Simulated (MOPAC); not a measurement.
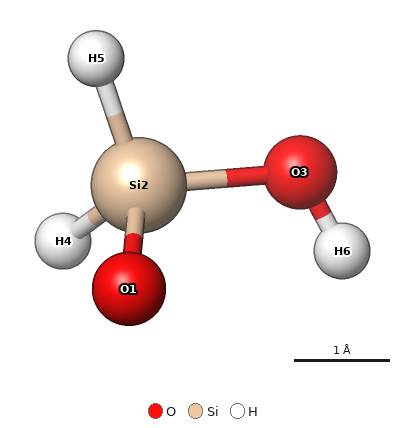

The structure as given in the input (ball-and-stick view, seen at a tilt; atoms are numbered from 1 in the order of the input).

Frequency calculation of SiH₃O₂ (part 1 of 2)

- system: SiH₃O₂, multiplicity 2, SMILES [O][SiH2]O
- method: AM1, unrestricted (MOPAC 23.2.5)

The geometry was optimised with AM1.

### Output
```
MOPAC v23.2.5
AM1 CALCULATION RESULTS

 *  AM1        - The AM1 Hamiltonian to be used
 *  UHF        - UNRESTRICTED HARTREE-FOCK CALCULATION
 *  FORCE      - FORCE CALCULATION SPECIFIED
 *  THREADS=1  - MULTI-THREADING NOT USED
 *  AUX        - OUTPUT AUXILIARY INFORMATION
 *  THERMO     - THERMODYNAMIC QUANTITIES TO BE CALCULATED
am1 uhf thermo(200,600,200) force aux(precision=6) threads=1
 H3O2Si

   ATOM   CHEMICAL          X               Y               Z
  NUMBER   SYMBOL      (ANGSTROMS)     (ANGSTROMS)     (ANGSTROMS)

     1       O         -1.68854400  *  -0.52465400  *   0.22064000  *
     2      Si         -0.19719200  *   0.18311000  *  -0.35892300  *
     3       O          0.97434200  *   0.07343800  *   0.94507700  *
     4       H          0.19934900  *  -0.58257100  *  -1.52962500  *
     5       H         -0.35709600  *   1.59418200  *  -0.65889600  *
     6       H          1.09442500  *  -0.79744800  *   1.30279200  *

          CARTESIAN COORDINATES

    NO.       ATOM           X           Y           Z

     1         O         -1.6885     -0.5247      0.2206
     2        Si         -0.1972      0.1831     -0.3589
     3         O          0.9743      0.0734      0.9451
     4         H          0.1993     -0.5826     -1.5296
     5         H         -0.3571      1.5942     -0.6589
     6         H          1.0944     -0.7974      1.3028

           Empirical Formula: H3 O2 Si  =     6 atoms

      MOLECULAR POINT GROUP   :   C1

          UHF CALCULATION, NO. OF ALPHA ELECTRONS =   10
                           NO. OF BETA  ELECTRONS =    9

          HEAT OF FORMATION =     -76.275733 KCALS/MOLE

          CARTESIAN COORDINATE DERIVATIVES

   NUMBER  ATOM         X            Y            Z

     1       O     -0.004431     0.010362     0.007956
     2      Si      0.021764    -0.026739    -0.003317
     3       O      0.007250     0.029518    -0.023099
     4       H     -0.011210     0.000606    -0.005401
     5       H     -0.000871    -0.005769     0.009650
     6       H     -0.012503    -0.007978     0.014212

 DIPOLE           X         Y         Z       TOTAL
 POINT-CHG.     1.125    -1.178     0.539     1.716
 HYBRID        -0.236     0.345     0.480     0.636
 SUM            0.889    -0.833     1.019     1.588

          GRADIENT NORM =   0.05960

          TIME FOR SCF CALCULATION =    0.07

          TIME FOR DERIVATIVES     =    0.00

          MOLECULAR WEIGHT =   63.11

          ROTATIONAL CONSTANTS IN CM(-1)

          A =    0.68900856   B =    0.24337224   C =    0.19367026

           PRINCIPAL MOMENTS OF INERTIA IN UNITS OF 10**(-40)*GRAM-CM**2

          A =       40.6276   B =      115.0203   C =      144.5382

          ORIENTATION OF MOLECULE IN FORCE CALCULATION

    NO.       ATOM         X         Y         Z

     1          O      -1.4560   -0.4394   -0.0109
     2         Si       0.2935   -0.4394   -0.0109
     3          O       0.8158    1.2375   -0.0109
     4          H       0.7096   -1.1523    1.1861
     5          H       0.8274   -1.0430   -1.2181
     6          H       0.4474    1.7713    0.6820

    FIRST DERIVATIVES WILL BE USED IN THE CALCULATION OF SECOND DERIVATIVES

          ESTIMATED TIME TO COMPLETE CALCULATION =        2.53 SECONDS

    FOR POINT-GROUP C1   THERE ARE   1 UNIQUE SYMMETRY FUNCTIONS.

 STEP:   1 TIME =     0.01 SECS, INTEGRAL =      0.01 TIME LEFT: 172799.92
 STEP:   2 TIME =     0.01 SECS, INTEGRAL =      0.02 TIME LEFT: 172799.91
 STEP:   3 TIME =     0.03 SECS, INTEGRAL =      0.05 TIME LEFT: 172799.88
 STEP:   4 TIME =     0.01 SECS, INTEGRAL =      0.05 TIME LEFT: 172799.88
 STEP:   5 TIME =     0.01 SECS, INTEGRAL =      0.06 TIME LEFT: 172799.87
 STEP:   6 TIME =     0.06 SECS, INTEGRAL =      0.12 TIME LEFT: 172799.80
 STEP:   7 TIME =     0.02 SECS, INTEGRAL =      0.15 TIME LEFT: 172799.78
 STEP:   8 TIME =     0.00 SECS, INTEGRAL =      0.15 TIME LEFT: 172799.78
 STEP:   9 TIME =     0.01 SECS, INTEGRAL =      0.16 TIME LEFT: 172799.77
 STEP:  10 TIME =     0.02 SECS, INTEGRAL =      0.18 TIME LEFT: 172799.75
 STEP:  11 TIME =     0.02 SECS, INTEGRAL =      0.20 TIME LEFT: 172799.73
 STEP:  12 TIME =     0.01 SECS, INTEGRAL =      0.21 TIME LEFT: 172799.72
 STEP:  13 TIME =     0.01 SECS, INTEGRAL =      0.22 TIME LEFT: 172799.71
 STEP:  14 TIME =     0.02 SECS, INTEGRAL =      0.23 TIME LEFT: 172799.70
 STEP:  15 TIME =     0.01 SECS, INTEGRAL =      0.24 TIME LEFT: 172799.69
 STEP:  16 TIME =     0.00 SECS, INTEGRAL =      0.24 TIME LEFT: 172799.69
 STEP:  17 TIME =     0.01 SECS, INTEGRAL =      0.25 TIME LEFT: 172799.68
 STEP:  18 TIME =     0.01 SECS, INTEGRAL =      0.26 TIME LEFT: 172799.67

(To convert to Hartree/Bohr^2, multiply by (10^(-21) x N x a0^2)/(4.184 x 627.51) =  0.0642)

           FORCE MATRIX IN MILLIDYNES/ANGSTROM

                  O  1      Si  2       O  3       H  4       H  5       H  6
 ------------------------------------------------------------------------------
     O    1   4.471549
    Si    2   4.112833   9.103708
     O    3   0.171504   4.050624   9.313052
     H    4   0.194103   2.646159   0.194887   2.875134
     H    5   0.186622   2.663681   0.223086   0.171995   2.914522
     H    6   0.036482   0.600418   7.034544   0.021131   0.061447   7.257398

          HEAT OF FORMATION =     -76.275733 KCALS/MOLE

          ZERO POINT ENERGY      19.684 KCAL/MOL

           NORMAL COORDINATE ANALYSIS (Total motion = 1 Angstrom)

   Root No.       1         2         3         4         5         6         7         8

                 1 A       2 A       3 A       4 A       5 A       6 A       7 A       8 A

                 182.8     239.2     430.3     609.2     729.6     779.7     812.6     889.6

           1   -0.0399    0.0301   -0.0013    0.0014   -0.0264    0.0243    0.1686    0.2235
           2   -0.1161    0.0721    0.0036    0.0002    0.0129    0.0004   -0.0004    0.0028
           3   -0.0191   -0.0214   -0.0368    0.0148   -0.0013    0.0007   -0.0021   -0.0004
           4   -0.0400    0.0298    0.0010   -0.0034   -0.0163    0.0049   -0.0732   -0.1660
           5    0.0544   -0.0352   -0.0026    0.0022   -0.0114    0.0006    0.0918   -0.1277
           6    0.0133    0.0183    0.0485    0.0095   -0.0046   -0.0020   -0.0039    0.0025
           7    0.0830   -0.1149   -0.0009   -0.0049    0.0042   -0.0115   -0.0529    0.0697
           8    0.0160    0.0051   -0.0040   -0.0117   -0.0212   -0.0438   -0.1491    0.2071
           9   -0.0210   -0.0401   -0.0194   -0.0225    0.0058    0.0040    0.0131   -0.0095
          10   -0.0243    0.0200    0.2904   -0.2388    0.4261   -0.1825    0.1171   -0.0023
          11    0.0602   -0.0207   -0.1957   -0.2772    0.2621    0.3268   -0.0598    0.0613
          12    0.0134    0.0265   -0.1846   -0.0759    0.0052    0.2477   -0.1454    0.0720
          13   -0.0602    0.0120   -0.2720    0.3302    0.3462   -0.1666    0.0113    0.0200
          14    0.0514   -0.0256    0.2111    0.3246    0.1784    0.3327   -0.1760    0.1475
          15    0.0023    0.0071   -0.1945   -0.0086    0.0575   -0.2339    0.1598   -0.0626
          16    0.5157    0.4835   -0.0109    0.0582    0.0326    0.0080    0.0741   -0.0448
          17   -0.0387   -0.1985    0.0647    0.0751    0.0079    0.0133    0.0512    0.0183
          18    0.2498    0.4339   -0.0796   -0.0596   -0.0050   -0.0332   -0.0811    0.0786

   Root No.       9        10        11        12

                 9 A      10 A      11 A      12 A

                1035.9    2227.0    2240.3    3593.2

           1   -0.0061   -0.0016    0.0004    0.0002
           2    0.0019    0.0006   -0.0002    0.0001
           3    0.0007   -0.0009   -0.0010   -0.0000
           4    0.0078   -0.0087    0.0092    0.0001
           5   -0.0270    0.0161   -0.0104   -0.0006
           6   -0.0172   -0.0202   -0.0268   -0.0005
           7   -0.0280   -0.0006    0.0007    0.0215
           8    0.0119   -0.0005    0.0003   -0.0339
           9    0.0432   -0.0006   -0.0012   -0.0416
          10    0.0022    0.2444    0.0427    0.0008
          11    0.0275   -0.4142   -0.0649    0.0022
          12    0.0170    0.6967    0.0794   -0.0008
          13   -0.0458    0.0333   -0.3129   -0.0003
          14   -0.1083   -0.0378    0.3593    0.0021
          15    0.0107   -0.1092    0.7038    0.0016
          16    0.3686   -0.0001   -0.0020   -0.3479
          17    0.6144    0.0030   -0.0058    0.5491
          18   -0.2451   -0.0007   -0.0010    0.6735

           MASS-WEIGHTED COORDINATE ANALYSIS (NORMAL COORDINATES)

   Root No.       1         2         3         4         5         6         7         8

                 1 A       2 A       3 A       4 A       5 A       6 A       7 A       8 A

                 182.8     239.2     430.3     609.2     729.6     779.7     812.6     889.6

           1   -0.1738    0.1283   -0.0081    0.0093   -0.1586    0.1463    0.5791    0.5303
           2   -0.5053    0.3074    0.0220    0.0010    0.0775    0.0023   -0.0014    0.0067
           3   -0.0830   -0.0915   -0.2270    0.0954   -0.0075    0.0040   -0.0070   -0.0010
           4   -0.2308    0.1686    0.0081   -0.0287   -0.1294    0.0393   -0.3329   -0.5220
           5    0.3137   -0.1990   -0.0215    0.0187   -0.0906    0.0045    0.4177   -0.4016
           6    0.0766    0.1033    0.3962    0.0813   -0.0369   -0.0158   -0.0177    0.0078
           7    0.3613   -0.4903   -0.0055   -0.0318    0.0254   -0.0692   -0.1819    0.1653
           8    0.0697    0.0220   -0.0246   -0.0755   -0.1272   -0.2632   -0.5121    0.4914
           9   -0.0912   -0.1711   -0.1198   -0.1448    0.0346    0.0243    0.0450   -0.0225
          10   -0.0265    0.0214    0.4495   -0.3854    0.6426   -0.2755    0.1009   -0.0013
          11    0.0658   -0.0221   -0.3028   -0.4474    0.3954    0.4933   -0.0515    0.0365
          12    0.0146    0.0284   -0.2857   -0.1226    0.0078    0.3738   -0.1254    0.0429
          13   -0.0658    0.0128   -0.4210    0.5329    0.5221   -0.2515    0.0098    0.0119
          14    0.0561   -0.0275    0.3267    0.5240    0.2691    0.5022   -0.1517    0.0878
          15    0.0025    0.0076   -0.3009   -0.0139    0.0867   -0.3530    0.1378   -0.0373
          16    0.5633    0.5178   -0.0169    0.0939    0.0492    0.0120    0.0639   -0.0267
          17   -0.0423   -0.2125    0.1002    0.1213    0.0118    0.0201    0.0441    0.0109
          18    0.2729    0.4646   -0.1232   -0.0962   -0.0076   -0.0501   -0.0699    0.0468

   Root No.       9        10        11        12

                 9 A      10 A      11 A      12 A

                1035.9    2227.0    2240.3    3593.2

           1   -0.0297   -0.0074    0.0018    0.0009
           2    0.0092    0.0026   -0.0011    0.0003
           3    0.0035   -0.0043   -0.0047   -0.0002
           4    0.0503   -0.0529    0.0554    0.0005
           5   -0.1750    0.0977   -0.0628   -0.0033
           6   -0.1115   -0.1229   -0.1623   -0.0025
           7   -0.1371   -0.0029    0.0032    0.0890
           8    0.0583   -0.0021    0.0012   -0.1400
           9    0.2112   -0.0027   -0.0055   -0.1720
          10    0.0027    0.2819    0.0489    0.0008
          11    0.0338   -0.4777   -0.0745    0.0023
          12    0.0208    0.8035    0.0911   -0.0008
          13   -0.0562    0.0384   -0.3589   -0.0003
          14   -0.1330   -0.0436    0.4121    0.0022
          15    0.0131   -0.1260    0.8073    0.0016
          16    0.4524   -0.0001   -0.0023   -0.3609
          17    0.7542    0.0034   -0.0067    0.5696
          18   -0.3009   -0.0009   -0.0012    0.6987

          DESCRIPTION OF VIBRATIONS

 VIBRATION          1    1A          ATOM PAIR     ENERGY CONTRIBUTION    RADIAL
 FREQUENCY           182.76         Si2 -- O 3         +30.6% (149.9%)      0.7%
 TRANSITION DIPOLE   0.6836         O 1 -- Si2         +20.0% (121.1%)      0.5%
 TRAVEL (Ang.)       0.3802         Si2 -- H 4         +19.1% (118.3%)     15.5%
 REDUCED MASS        2.5518         Si2 -- H 5         +16.2% (109.1%)     53.1%
 EFFECTIVE MASS     36.3002         O 3 -- H 6         +14.1% (101.8%)      8.3%
 FORCE CONSTANT      0.0502
```

Run time: the MOPAC run behind this (6 atoms in its input) took 0.38 s of wall time on one thread of Arm Neoverse N1. Launch command: `mopac mol.mop`. The host was shared, so the time is rough.
